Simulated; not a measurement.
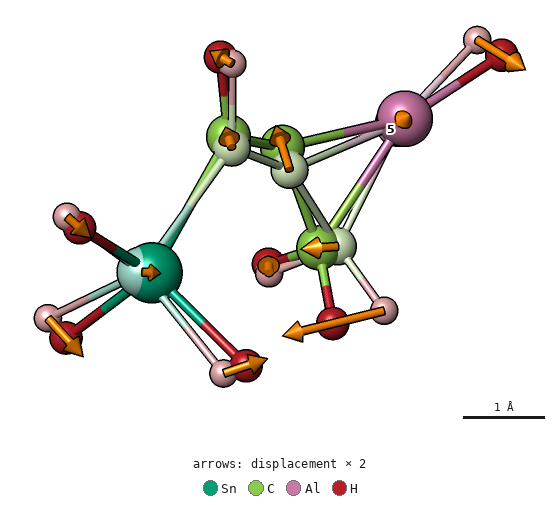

A relaxation of C3H7AlSn (coarse preliminary run). The starting structure is drawn faded, the final one solid; orange arrows show the displacements, 2 times their true length. The two geometries are superimposed by the best rigid fit.

A ball-and-stick model, seen from a free direction.

The start comes from a force field.

Method: RKS PBE-D4/def2-SVP.

Input file:
```yaml
crystal:
  periodic: [false, false, false]
  atoms:
    - {symbol: Sn, position_ang: [-2.138200, -0.725200, 0.363500]}
    - {symbol: C, position_ang: [-0.526000, 0.516400, 0.878200]}
    - {symbol: C, position_ang: [0.573000, 0.430800, 0.169300]}
    - {symbol: C, position_ang: [1.490100, -0.168700, -0.954900]}
    - {symbol: Al, position_ang: [2.552000, 0.995100, -0.184600]}
    - {symbol: H, position_ang: [-3.516300, -0.328600, 1.438700]}
    - {symbol: H, position_ang: [-2.634600, -0.312800, -1.289200]}
    - {symbol: H, position_ang: [-1.700500, -2.351600, 0.460800]}
    - {symbol: H, position_ang: [-0.586600, 1.222700, 1.757700]}
    - {symbol: H, position_ang: [1.019300, 0.104300, -1.923700]}
    - {symbol: H, position_ang: [1.617000, -1.255000, -0.761600]}
    - {symbol: H, position_ang: [3.927800, 1.817500, 0.079700]}
basis:
  gaussian: {orbitals: def2-SVP}
hamiltonian: {xc: pbe, dispersion: d4}
relax: {f_tol: 0.03, max_steps: 200}
```

Launched with:
```bash
dft run in.yaml --threads 4 --pin off --events-out ev --progress --plain --max-ram 10444MiB
```

### Describe the change and its energy.

The energy falls by 1.179 eV in 18 accepted moves (19 points after the start). The largest force component goes from 4.5 to 0.0096 eV/Å. The line search rejected the trial step at point 14 of the run, counted from 0. The atom that moves furthest after the best rigid fit is H11 (0.68 Å). Largest moves by element: H 0.68 Å, C 0.38 Å, Al 0.16 Å, Sn 0.13 Å. Among the contacts that change: C4–Al5 1.754 → 1.958 Å, C3–Al5 2.088 → 1.911 Å, Sn1–C2 2.099 → 2.168 Å, Sn1–H6 1.792 → 1.732 Å. Bond angles that change, for instance: C2–C3–C4 154.4° → 130.8°, Al5–C4–H11 120.2° → 134.1°, C4–C3–Al5 55.1° → 68.3°. Among other motions, torsion angles change about C3–C4 by about 25°.

The run behind this (12 atoms in its input) needed 33 s (wall time) on 4 threads of Arm Neoverse V1. The host was shared, so the time is rough. The program was a development build.
